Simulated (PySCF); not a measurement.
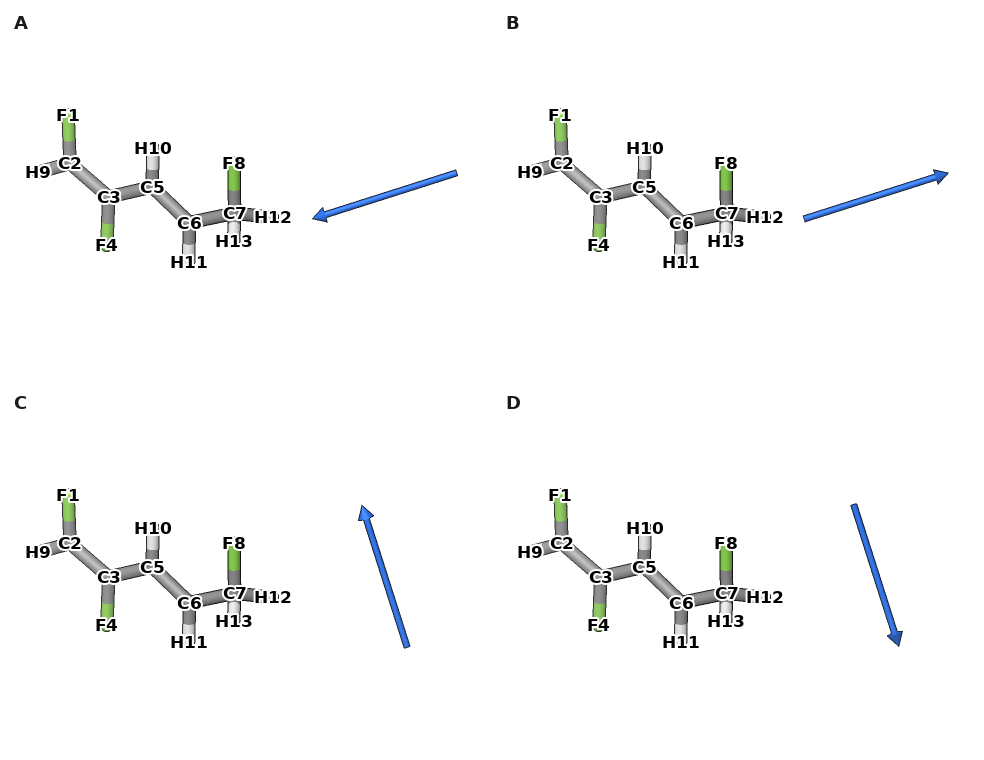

The same molecule four times, each with an arrow. The computed structure is the end point of a GFN2-xTB optimisation. No frequency run is at hand to confirm it as a minimum. Method: CAM-B3LYP/def2-SVPD, gas phase (PySCF 2.14.0).

Which arrow points along the dipole moment, from the negative to the positive end?

Answer. D. The dipole moment is 1.77 D; it points from the side of F1 to the side of H11 (the outermost atoms at the two ends).

Time and hardware: the TDDFT CAM-B3LYP/def2-SVPD run behind this (13 atoms in its input) took 87 s on one thread of Arm Neoverse N1, with a peak memory of 0.92 GiB. The host was shared, so the time is rough.
